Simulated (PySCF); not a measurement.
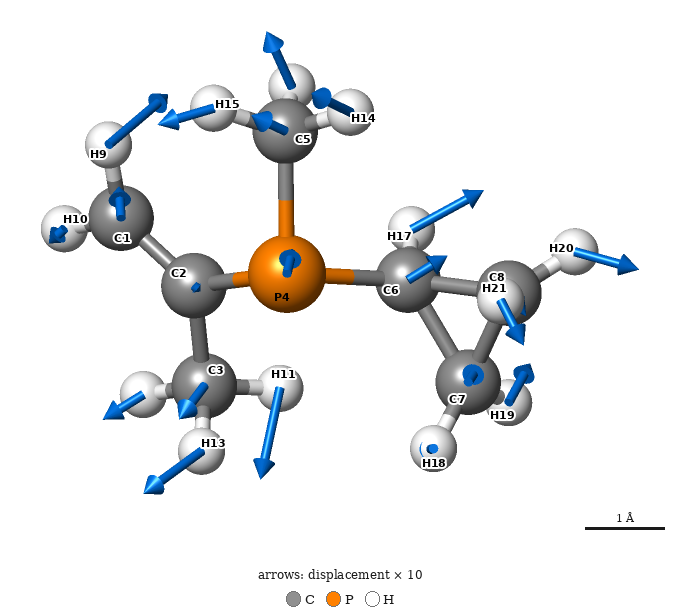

A relaxation of C₇H₁₃P. The starting structure is drawn; blue arrows show the displacements, 10 times their true length. The two geometries are superimposed by the best rigid fit.

The picture is a ball-and-stick view, seen at a tilt.

The start comes from GFN2-xTB. Its atoms were then displaced at random by about 0.01 Å.

Method: PBE0-D3(BJ)/def2-SVP geometry optimisation, gas phase (PySCF 2.14.0, density-fitted response routines). 

Question: Atoms of which element are displaced furthest, and by how much?

Answer: Hydrogen: up to 0.14 Å, against 0.07 Å for carbon.

Question: Describe the change and its energy.

Answer: The energy falls by 23.6 kJ/mol in 5 geometry steps. The largest move after the best rigid fit is that of an H atom, 0.14 Å. By element the largest moves are H 0.14 Å, C 0.07 Å, P 0.06 Å. Near-neighbour distances that change, for instance: C–C 1.292 → 1.340 Å, C–H 1.047 → 1.093 Å, C–P 1.869 → 1.836 Å, C–H 1.069 → 1.094 Å. Among the angles between lasting bonds that change: H–C–H 113.1° → 116.4°, C–P–C 97.5° → 100.2°, C–P–C 97.4° → 99.9°.

The PBE0-D3(BJ)/def2-SVP geometry optimisation behind this (21 atoms in its input) took 98 s (wall time) on one thread of Arm Neoverse V1, with a peak memory of 0.9 GiB. The host was shared with other jobs.
